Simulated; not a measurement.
Molecular dynamics, with input and output: C2H8FNSi (part 3 of 5)

Continued. System: C2H8FNSi. Method: UKS PBE0-D4/STO-3G. It belongs to a series of runs on one base structure; here: dynamics from the start.

Geometry of the input (Å):
```
N  0.8413  0.8029  2.0066
C  0.3880  -0.1983  0.9632
F  1.4847  -1.0011  0.6357
C  -0.2153  0.4428  -0.3364
Si -0.6073  -0.8255  -1.6641
H  -0.0447  1.2971  2.2999
H  1.3518  1.5543  1.4657
H  -0.4019  -0.8177  1.4597
H  0.4977  1.1829  -0.7242
H  -1.1263  0.9873  -0.0565
H  -1.3004  -0.1813  -2.7543
H  -1.4537  -1.8568  -1.1138
H  0.6065  -1.4215  -2.1663
```

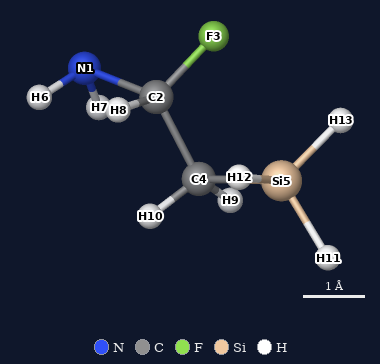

The geometry at step 50 of the log (ball-and-stick view, seen at a tilt; atoms are numbered from 1 in the order of the input).

Trajectory as extended XYZ, continued:
```
13
Properties=species:S:1:pos:R:3:forces:R:3 step=14 time_fs=7.0 energy=-14100.88355 temperature=1699.2
N     0.9103    0.6774    1.9044   -2.5589   6.1812   5.8754
C     0.3646   -0.2056    0.9765   -3.9218   2.7014  -3.9212
F     1.3804   -0.9434    0.6956    4.7023  -5.2405  -2.8516
C    -0.3092    0.5258   -0.3549    8.4001  -2.0502  -1.9406
Si   -0.6215   -0.7866   -1.6243    2.5185   0.9572  -3.7766
H    -0.0536    1.1003    2.3468    3.0420  -0.6480  -0.5180
H     1.2999    1.5576    1.4500    0.0288  -0.6102  -0.3209
H    -0.4397   -0.6941    1.4856   -1.6690  -1.4657   0.7609
H     0.6151    1.1876   -0.8668   -3.6005  -1.3128   2.2128
H    -1.1175    0.9878    0.0332   -3.5152   2.8437   0.9276
H    -1.3753   -0.2577   -2.8067    0.7508  -0.3650   0.9955
H    -1.3446   -1.7516   -1.0822   -2.5398  -2.8242   1.7371
H     0.6149   -1.5965   -2.1291   -1.6373   1.8330   0.8197
13
Properties=species:S:1:pos:R:3:forces:R:3 step=18 time_fs=9.0 energy=-14100.65875 temperature=1717.8
N     0.9127    0.6717    1.9132   -1.9469   5.8043   4.6936
C     0.3516   -0.1953    0.9643   -2.7694   3.2878  -4.0234
F     1.3532   -0.9429    0.6870    5.1030  -5.7369  -2.9826
C    -0.3132    0.5092   -0.3620    6.8154   0.2562  -0.9661
Si   -0.6278   -0.7741   -1.6226    2.4400   0.5642  -4.5055
H    -0.0457    1.0284    2.3588    2.5384   0.1753  -0.1134
H     1.2909    1.5674    1.4437   -0.3239  -0.9627   0.1852
H    -0.4409   -0.6516    1.4673   -2.7190  -2.1415   1.3634
H     0.6243    1.1786   -0.9045   -3.7942  -1.4495   2.5252
H    -1.1242    1.0091    0.0775   -1.7261   1.7917  -0.1416
H    -1.4140   -0.2641   -2.8136    1.0145  -0.4198   1.2409
H    -1.3362   -1.7198   -1.0580   -2.8691  -3.2257   1.9779
H     0.6100   -1.6220   -2.1030   -1.7626   2.0567   0.7463
13
Properties=species:S:1:pos:R:3:forces:R:3 step=22 time_fs=11.0 energy=-14100.80531 temperature=2113.5
N     0.9224    0.6784    1.9376   -2.3314   3.7081   2.9426
C     0.3425   -0.1789    0.9315   -1.9401   4.0106  -2.4982
F     1.3273   -0.9422    0.6703    5.4472  -6.0997  -2.9570
C    -0.3072    0.5003   -0.3830    5.1402   2.1140   0.2619
Si   -0.6426   -0.7608   -1.6234    1.8101  -0.6421  -4.3533
H    -0.0444    0.9759    2.3788    2.2618   0.7345   0.1035
H     1.2663    1.5579    1.4458   -0.1385  -0.0964   0.2595
H    -0.4484   -0.6003    1.4512   -3.1315  -2.4292   1.4511
H     0.6099    1.1555   -0.9395   -3.5067  -1.2041   2.5351
H    -1.1204    1.0287    0.1133   -0.4051   0.9356  -1.1566
H    -1.4576   -0.2862   -2.7987    1.0659  -0.2570   1.0545
H    -1.3579   -1.7025   -1.0357   -2.6192  -2.8572   1.8352
H     0.5837   -1.6334   -2.0622   -1.6526   2.0829   0.5218
13
Properties=species:S:1:pos:R:3:forces:R:3 step=25 time_fs=12.5 energy=-14101.12845 temperature=2470.8
N     0.9262    0.6871    1.9585   -2.4694   1.7590   1.6896
C     0.3271   -0.1530    0.9051   -0.3199   2.6489  -1.3404
F     1.3244   -0.9422    0.6568    4.0986  -5.0375  -2.4786
C    -0.2975    0.5002   -0.4032    3.4195   3.2888   1.2451
Si   -0.6550   -0.7607   -1.6263    1.0621  -1.2089  -3.8688
H    -0.0395    0.9450    2.3854    1.7825   1.2320   0.4397
H     1.2511    1.5358    1.4452    0.1541   1.0283   0.1350
H    -0.4671   -0.5678    1.4426   -2.7807  -2.2843   1.0624
H     0.5872    1.1406   -0.9618   -3.0116  -0.8955   2.3671
H    -1.1215    1.0579    0.1360    0.6139   0.1686  -2.0733
H    -1.4901   -0.3056   -2.7874    1.1133  -0.1595   0.8965
H    -1.3905   -1.6919   -1.0188   -2.3480  -2.4426   1.6748
H     0.5462   -1.6439   -2.0224   -1.3143   1.9026   0.2510
13
Properties=species:S:1:pos:R:3:forces:R:3 step=29 time_fs=14.5 energy=-14101.34275 temperature=2606.4
N     0.9366    0.7034    1.9780   -2.7037  -0.9628   0.4791
C     0.2920   -0.1053    0.8631    3.0111  -0.3201   0.5346
F     1.3284   -0.9438    0.6352    1.5348  -2.9439  -1.7323
C    -0.2732    0.5003   -0.4247    0.4560   4.4490   1.7679
Si   -0.6638   -0.7671   -1.6326   -0.3603  -1.1176  -3.1498
H    -0.0222    0.9054    2.3925    0.9919   1.8153   1.0190
H     1.2268    1.5196    1.4540    0.6142   2.7575  -0.3989
H    -0.4981   -0.5341    1.4241   -2.1897  -1.8946   0.4966
H     0.5383    1.1212   -0.9831   -1.7213  -0.1954   1.8396
H    -1.1174    1.1077    0.1503    1.5226  -0.7108  -3.0446
H    -1.5202   -0.3234   -2.7888    1.2838  -0.1288   0.9156
H    -1.4416   -1.6681   -0.9960   -1.9413  -1.9645   1.4222
H     0.4969   -1.6273   -1.9796   -0.4981   1.2169  -0.1489
13
Properties=species:S:1:pos:R:3:forces:R:3 step=32 time_fs=16.0 energy=-14101.16235 temperature=2286.0
N     0.9412    0.7061    1.9908   -2.2550  -2.0648  -0.3981
C     0.2765   -0.0693    0.8329    3.9921  -3.0061   2.7749
F     1.3366   -0.9453    0.6131    0.1195  -1.7226  -1.2902
C    -0.2423    0.5017   -0.4373   -2.0157   4.9006   1.8142
Si   -0.6640   -0.7695   -1.6312   -1.9023  -0.9734  -2.7414
H    -0.0051    0.8784    2.4009    0.2495   2.0996   1.4201
H     1.2151    1.5083    1.4578    0.8086   3.5260  -0.4966
H    -0.5372   -0.5157    1.4208   -0.8851  -1.1607  -0.5693
H     0.5013    1.1117   -0.9986   -0.3733   0.5946   1.1770
H    -1.1019    1.1378    0.1551    1.8645  -1.1208  -3.5086
H    -1.5468   -0.3318   -2.7918    1.5595  -0.1526   1.1168
H    -1.4879   -1.6499   -0.9789   -1.4116  -1.4663   1.1183
H     0.4640   -1.6068   -1.9604    0.2491   0.5464  -0.4170
13
Properties=species:S:1:pos:R:3:forces:R:3 step=36 time_fs=18.0 energy=-14100.90830 temperature=2043.6
N     0.9381    0.7016    2.0018   -1.1489  -3.2256  -1.3057
C     0.2613   -0.0535    0.8165    4.7325  -4.6428   4.4036
F     1.3422   -0.9528    0.5645   -1.0045  -0.7620  -0.6284
C    -0.2051    0.5153   -0.4379   -4.4870   4.3007   1.4206
Si   -0.6647   -0.7728   -1.6239   -3.7233  -0.4111  -1.9497
H     0.0251    0.8456    2.4297   -0.9758   2.2643   1.9314
H     1.1999    1.4995    1.4731    0.9089   4.0258  -0.6020
H    -0.5973   -0.5121    1.4165    0.4482  -0.5082  -1.4491
H     0.4478    1.1273   -1.0224    1.2008   1.4529   0.4699
H    -1.0665    1.1570    0.1540    1.7152  -1.1687  -3.6143
H    -1.5652   -0.3327   -2.7965    1.8261  -0.2131   1.3583
H    -1.5576   -1.6207   -0.9475   -0.6058  -0.8273   0.6328
H     0.4282   -1.5860   -1.9474    1.1136  -0.2848  -0.6675
13
Properties=species:S:1:pos:R:3:forces:R:3 step=40 time_fs=20.0 energy=-14100.97766 temperature=1986.4
N     0.9242    0.6971    2.0118   -0.4306  -3.6553  -1.8005
C     0.2580   -0.0684    0.8154    4.5167  -3.9213   4.7173
F     1.3408   -0.9516    0.5204   -1.1521  -0.7713  -0.1591
C    -0.1742    0.5419   -0.4266   -6.1420   2.5369   1.1922
Si   -0.6678   -0.7744   -1.6102   -3.9872   0.0361  -1.2644
H     0.0285    0.8195    2.4598   -1.4680   2.2282   2.0319
H     1.1792    1.5023    1.4871    0.7389   3.8310  -0.4731
H    -0.6492   -0.5075    1.4086    1.2324  -0.3949  -1.7927
H     0.3962    1.1577   -1.0358    2.4702   2.2517  -0.2626
H    -1.0392    1.1561    0.1300    1.3680  -0.9016  -3.1951
H    -1.5566   -0.3499   -2.7844    1.7381  -0.0774   1.2111
H    -1.6210   -1.5827   -0.9260   -0.0637  -0.5925   0.4226
H     0.4264   -1.5663   -1.9506    1.1794  -0.5695  -0.6274
13
Properties=species:S:1:pos:R:3:forces:R:3 step=43 time_fs=21.5 energy=-14101.24201 temperature=2159.1
N     0.9198    0.6904    2.0225    0.4865  -2.7617  -2.7565
C     0.2610   -0.0915    0.8224    4.1200  -2.4372   3.9439
F     1.3379   -0.9518    0.4861   -1.0497  -0.9818   0.1360
C    -0.1644    0.5676   -0.4175   -6.2232   0.4468   1.5321
Si   -0.6714   -0.7694   -1.5984   -3.6227   0.3533  -0.9393
H     0.0321    0.8098    2.4738   -1.8909   2.1773   2.1326
H     1.1731    1.5245    1.4918    0.2531   2.3941   0.2444
H    -0.6750   -0.5045    1.3957    1.4817  -0.5462  -1.7110
H     0.3609    1.1795   -1.0352    3.3145   2.9151  -0.9456
H    -1.0099    1.1470    0.1022    0.5157  -0.3239  -2.4938
H    -1.5201   -0.3611   -2.7800    1.4363   0.0877   0.9566
H    -1.6560   -1.5423   -0.9139    0.0453  -0.6473   0.4128
H     0.4251   -1.5491   -1.9580    1.1336  -0.6762  -0.5122
13
Properties=species:S:1:pos:R:3:forces:R:3 step=47 time_fs=23.5 energy=-14101.56107 temperature=2646.5
N     0.9162    0.6822    2.0427    1.4323  -1.3738  -3.8450
C     0.2818   -0.1212    0.8276    2.5222  -0.4668   3.1117
F     1.3298   -0.9676    0.4524   -0.7023  -1.1716   0.3232
C    -0.1740    0.6013   -0.4104   -3.7847  -1.7871   1.0417
Si   -0.6833   -0.7576   -1.5827   -2.9530   0.7003  -0.8614
H     0.0317    0.8134    2.4968   -2.0993   1.9581   1.9400
H     1.1736    1.5621    1.5032   -0.3150   0.4340   1.1508
H    -0.6996   -0.5094    1.3729    2.0028  -0.6121  -1.6337
H     0.3188    1.2246   -1.0413    3.5164   2.8278  -1.0725
H    -0.9599    1.1510    0.0720   -1.5569   0.8070  -1.0240
H    -1.4543   -0.3537   -2.7933    0.9814   0.1714   0.8005
H    -1.6901   -1.4815   -0.8813    0.0138  -0.7934   0.3228
H     0.4240   -1.5183   -1.9738    0.9423  -0.6937  -0.2541
13
Properties=species:S:1:pos:R:3:forces:R:3 step=50 time_fs=25.0 energy=-14101.77837 temperature=2763.8
N     0.9322    0.6697    2.0521    0.5935  -0.0077  -3.4230
C     0.3120   -0.1369    0.8339    0.6646   0.9000   2.4480
F     1.3209   -0.9825    0.4374   -0.0902  -1.5071   0.1990
C    -0.1936    0.6192   -0.4029   -0.1714  -2.5542  -0.7691
Si   -0.6960   -0.7484   -1.5661   -2.3812   0.6913  -1.0383
H     0.0297    0.8249    2.5239   -0.8995   1.4068   1.1239
H     1.1640    1.5919    1.5140   -0.4034  -0.6574   1.4968
H    -0.6969   -0.5085    1.3492    2.2291  -0.7265  -1.3883
H     0.3042    1.2602   -1.0610    2.6388   1.7213  -0.1082
H    -0.9435    1.1471    0.0442   -3.5005   2.0352   0.4516
H    -1.4000   -0.3470   -2.8039    0.6115   0.2525   0.7409
H    -1.7204   -1.4400   -0.8570    0.0167  -0.9000   0.2228
H     0.4250   -1.4848   -1.9999    0.6922  -0.6542   0.0437
13
Properties=species:S:1:pos:R:3:forces:R:3 step=54 time_fs=27.0 energy=-14101.66770 temperature=2412.2
N     0.9589    0.6471    2.0561   -1.1958   2.1253  -2.0222
C     0.3543   -0.1562    0.8451   -1.4099   2.4592   1.2323
F     1.3230   -1.0030    0.4151    0.3978  -1.7354   0.1310
C    -0.2180    0.6385   -0.3996    3.5326  -3.4033  -2.3099
Si   -0.7212   -0.7373   -1.5457   -1.0131   0.4327  -1.6949
H     0.0215    0.8511    2.5750    1.2354   0.3188  -0.2944
H     1.1398    1.6321    1.5345   -0.2194  -1.9075   1.6507
H    -0.6793   -0.4917    1.3173    2.2504  -1.1157  -0.9577
H     0.2937    1.3004   -1.0826    1.6962   0.6543   0.8024
H    -0.9405    1.1485    0.0261   -5.2575   3.2401   1.8967
H    -1.3310   -0.3436   -2.8254    0.1168   0.3496   0.7696
H    -1.7581   -1.4008   -0.8307   -0.0215  -1.0313   0.1290
H     0.4471   -1.4286   -2.0469   -0.1118  -0.3868   0.6673
13
Properties=species:S:1:pos:R:3:forces:R:3 step=58 time_fs=29.0 energy=-14101.24298 temperature=2364.6
N     0.9932    0.6264    2.0532   -2.6717   3.7659  -0.5701
C     0.3940   -0.1588    0.8488   -2.4331   2.5006   0.4908
F     1.3351   -1.0359    0.4089    0.2246  -1.3256   0.1553
C    -0.2311    0.6518   -0.3822    5.6176  -3.1436  -3.7832
Si   -0.7437   -0.7224   -1.5225    0.1602   0.3820  -2.7254
H     0.0152    0.8789    2.6161    2.8092  -0.6473  -1.3424
H     1.1258    1.6563    1.5579    0.1177  -2.5546   1.5198
H    -0.6574   -0.4736    1.2774    2.2548  -1.3708  -0.4912
H     0.2902    1.3389   -1.0916    0.9203  -0.2766   1.5701
H    -0.9360    1.1668    0.0370   -5.8624   3.7174   2.6136
H    -1.2908   -0.3416   -2.8478   -0.1187   0.3765   1.1372
H    -1.7854   -1.3644   -0.8090   -0.1732  -1.2199   0.1685
H     0.4721   -1.3705   -2.0857   -0.8452  -0.2039   1.2570
13
Properties=species:S:1:pos:R:3:forces:R:3 step=61 time_fs=30.5 energy=-14101.01512 temperature=2546.9
N     1.0163    0.6099    2.0608   -3.1845   4.9403   0.0024
C     0.4270   -0.1574    0.8590   -3.1251   2.0916  -0.2354
F     1.3419   -1.0641    0.4120    0.1547  -1.0027   0.2336
C    -0.2354    0.6454   -0.3760    4.6654  -0.9292  -2.8972
Si   -0.7540   -0.7077   -1.5087    0.6158   0.2147  -3.5711
H     0.0145    0.8997    2.6377    3.3711  -1.2198  -1.7008
H     1.1159    1.6672    1.5749    0.4132  -2.9732   1.5143
H    -0.6335   -0.4637    1.2534    2.1879  -1.5126  -0.1407
H     0.2783    1.3641   -1.0868    0.7227  -0.7313   1.7644
H    -0.9430    1.1983    0.0652   -4.1299   2.4100   1.8115
H    -1.2755   -0.3387   -2.8634   -0.2140   0.3765   1.4763
H    -1.7906   -1.3281   -0.7821   -0.3353  -1.4252   0.1968
H     0.4885   -1.3174   -2.1086   -1.1420  -0.2392   1.5458
13
Properties=species:S:1:pos:R:3:forces:R:3 step=65 time_fs=32.5 energy=-14100.66129 temperature=1784.2
N     1.0400    0.6015    2.0599   -3.3296   5.9255   0.9268
C     0.4640   -0.1518    0.8731   -4.0427   1.1490  -1.0935
F     1.3501   -1.0978    0.4178    0.0105  -0.4804   0.4327
C    -0.2282    0.6308   -0.3720    2.7724   2.2469  -1.4540
Si   -0.7720   -0.6934   -1.5004    2.0002   0.1561  -4.2957
H     0.0284    0.9279    2.6707    3.7212  -1.7542  -2.1091
H     1.1191    1.6828    1.5986    0.6249  -3.2737   1.3344
H    -0.6144   -0.4687    1.2382    2.4592  -1.3749   0.0685
H     0.2689    1.3995   -1.0741    0.6026  -1.3189   1.8892
H    -0.9604    1.2375    0.0968   -1.7564   0.4109   0.5285
H    -1.2745   -0.3372   -2.8575   -0.4655   0.4740   1.3949
H    -1.7752   -1.2847   -0.7483   -0.8941  -1.8934   0.4982
H     0.5204   -1.2481   -2.1430   -1.7027  -0.2668   1.8791
13
Properties=species:S:1:pos:R:3:forces:R:3 step=68 time_fs=34.0 energy=-14100.50923 temperature=1732.9
N     1.0507    0.6054    2.0538   -3.0395   6.2585   1.3415
C     0.4820   -0.1442    0.8762   -4.3115   0.3015  -1.5157
F     1.3539   -1.1216    0.4131   -0.2560   0.1314   0.6706
C    -0.2229    0.6266   -0.3755    1.5228   3.4543  -0.6204
Si   -0.7885   -0.6925   -1.5053    3.0636   0.6033  -4.4720
H     0.0547    0.9411    2.6885    3.6042  -1.9495  -2.2668
H     1.1238    1.6991    1.6137    0.6884  -3.4253   1.1647
H    -0.5978   -0.4832    1.2436    2.6203  -1.1294   0.0020
H     0.2621    1.4282   -1.0577    0.5562  -1.5566   1.8298
H    -0.9911    1.2423    0.1135   -0.5236  -0.5352  -0.1503
H    -1.2847   -0.3315   -2.8550   -0.6322   0.4758   1.2772
H    -1.7577   -1.2616   -0.7234   -1.3255  -2.2247   0.7715
H     0.5370   -1.1971   -2.1645   -1.9669  -0.4039   1.9679
13
Properties=species:S:1:pos:R:3:forces:R:3 step=72 time_fs=36.0 energy=-14100.62970 temperature=2134.3
N     1.0601    0.6186    2.0702   -2.7758   5.9421   0.3729
C     0.4736   -0.1317    0.8691   -2.4400  -0.7923  -1.1500
F     1.3561   -1.1566    0.4083   -1.0160   1.3321   1.0431
C    -0.2049    0.6333   -0.3703   -0.4544   3.5249  -0.2333
Si   -0.8148   -0.6962   -1.5193    4.0754   1.6529  -3.9927
H     0.0928    0.9394    2.7016    3.0533  -1.8210  -2.0561
H     1.1311    1.7310    1.6341    0.6123  -3.7653   1.1931
H    -0.5658   -0.5154    1.2454    2.1174  -0.8254   0.0502
H     0.2601    1.4514   -1.0231    0.7737  -1.4063   1.5257
H    -1.0176    1.2420    0.1409    0.4949  -1.1241  -0.7619
H    -1.3050   -0.3273   -2.8598   -0.8028   0.4613   1.1413
H    -1.7416   -1.2387   -0.6909   -1.6667  -2.4677   1.0245
H     0.5341   -1.1356   -2.1677   -1.9712  -0.7113   1.8431
13
Properties=species:S:1:pos:R:3:forces:R:3 step=76 time_fs=38.0 energy=-14100.77700 temperature=2474.3
N     1.0675    0.6391    2.0929   -2.6749   5.0062  -1.0371
C     0.4484   -0.1139    0.8611   -0.1379  -2.0861  -0.6424
F     1.3420   -1.1992    0.4144   -1.6312   2.4941   1.2403
C    -0.1983    0.6399   -0.3728   -1.7875   3.2836   0.6508
Si   -0.8437   -0.6895   -1.5311    4.6615   1.9788  -3.0910
H     0.1295    0.9322    2.7005    2.1749  -1.5716  -1.4035
H     1.1120    1.7474    1.6609    0.7374  -3.5986   1.0701
H    -0.5399   -0.5578    1.2348    1.4006  -0.4521   0.2726
H     0.2584    1.4781   -0.9629    1.0375  -1.0532   0.8969
H    -1.0271    1.2299    0.1778    0.8413  -1.2450  -1.2313
H    -1.3334   -0.3268   -2.8401   -1.1128   0.6533   0.4980
H    -1.7528   -1.2281   -0.6795   -1.6027  -2.4412   1.0422
H     0.5170   -1.0746   -2.1760   -1.9062  -0.9682   1.7344
13
Properties=species:S:1:pos:R:3:forces:R:3 step=79 time_fs=39.5 energy=-14100.91832 temperature=2332.3
N     1.0729    0.6695    2.1078   -2.4498   3.5720  -2.2480
C     0.4245   -0.1072    0.8440    1.4828  -2.3275   0.1763
F     1.3338   -1.2201    0.4212   -1.9480   3.0506   1.1815
C    -0.2024    0.6548   -0.3895   -2.5500   2.3846   2.0491
Si   -0.8628   -0.6750   -1.5361    4.5359   1.8660  -2.5122
H     0.1546    0.9213    2.6974    1.3448  -1.1997  -0.7978
H     1.1005    1.7551    1.6813    0.7393  -3.0655   0.8534
H    -0.5205   -0.5881    1.2462    0.9100  -0.1956   0.1942
H     0.2684    1.4951   -0.9105    1.2724  -0.4007   0.2023
H    -1.0363    1.2157    0.2035    0.9918  -1.1254  -1.6264
H    -1.3537   -0.3257   -2.8247   -1.3799   0.8225  -0.0100
H    -1.7714   -1.2286   -0.6772   -1.2921  -2.2315   0.8649
H     0.4864   -1.0316   -2.1892   -1.6571  -1.1497   1.6724
13
Properties=species:S:1:pos:R:3:forces:R:3 step=83 time_fs=41.5 energy=-14100.86077 temperature=2524.7
N     1.0814    0.7163    2.1244   -1.3470   1.1545  -3.7569
C     0.4072   -0.1114    0.8181    2.4227  -2.2448   1.2648
F     1.3204   -1.2420    0.4255   -2.0000   3.3803   1.0110
C    -0.2103    0.6716   -0.4038   -3.5936   1.0248   3.6492
Si   -0.8838   -0.6587   -1.5435    3.7878   1.8308  -1.7913
H     0.2032    0.8917    2.7015   -0.3228  -0.6632   0.2957
H     1.0774    1.7612    1.7122    0.6755  -1.9420   0.3855
H    -0.5112   -0.6271    1.2408    0.7796   0.1778   0.1408
H     0.2759    1.5055   -0.8452    1.7303   0.7154  -0.6524
H    -1.0475    1.2005    0.2506    1.2830  -1.0559  -2.1957
H    -1.3751   -0.3265   -2.8231   -1.5969   0.9414  -0.3159
H    -1.8034   -1.2336   -0.6762   -0.7433  -1.8683   0.4749
H     0.4396   -0.9755   -2.1977   -1.0753  -1.4508   1.4902
```

The PBE0-D4/STO-3G dynamics run behind this (13 atoms in its input) took 13 min (wall time) on one thread of Arm Neoverse V1. The command was `dft run input.yaml --threads 1 --pin off --max-ram 2048MiB --backend cpu --events-out ev --progress --plain --runs-dir out`. The host was shared with other jobs. The program was a development build.
